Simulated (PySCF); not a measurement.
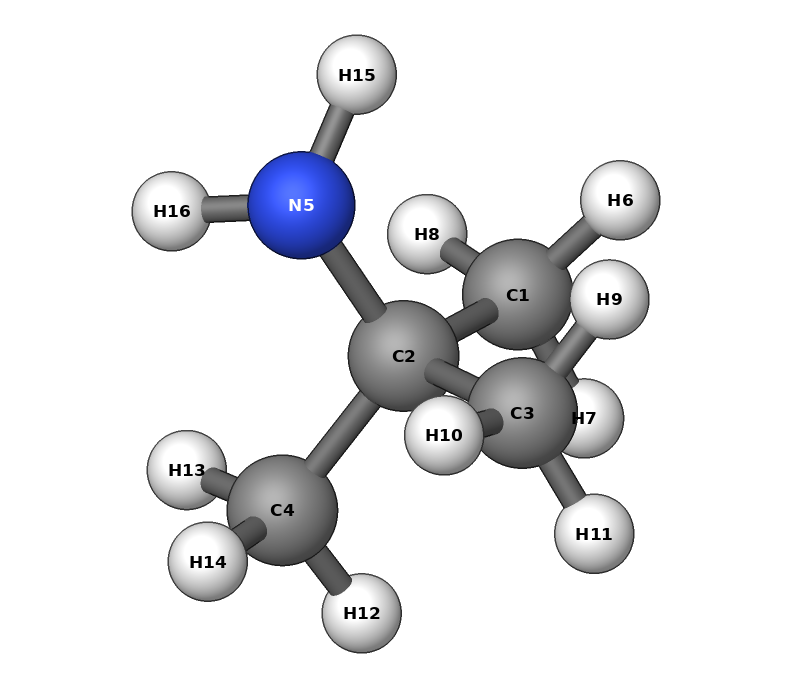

Geometry: a frame of a GFN2-xTB molecular-dynamics simulation, not a minimum. Properties computed with GIAO PBE0/pcSseg-1 NMR shielding, non-relativistic, gas phase (PySCF 2.14.0). Principal shieldings σ11 ≤ σ22 ≤ σ33, span Ω = σ33 − σ11, skew κ = 3(σiso − σ22)/Ω.

Give the shielding tensors of the N atoms.

| atom | σ11 | σ22 | σ33 | σiso | Ω | κ |
| --- | --- | --- | --- | --- | --- | --- |
| N5 | 140.3 | 167.9 | 240.0 | 182.7 | 99.7 | 0.45 |

Shieldings and span in ppm.

Run time: the PBE0/pcSseg-1 NMR shielding run behind this (16 atoms in its input) took 11 s of wall time on one thread of Arm Neoverse V1, with a peak memory of 0.73 GiB. The host was shared with other jobs.
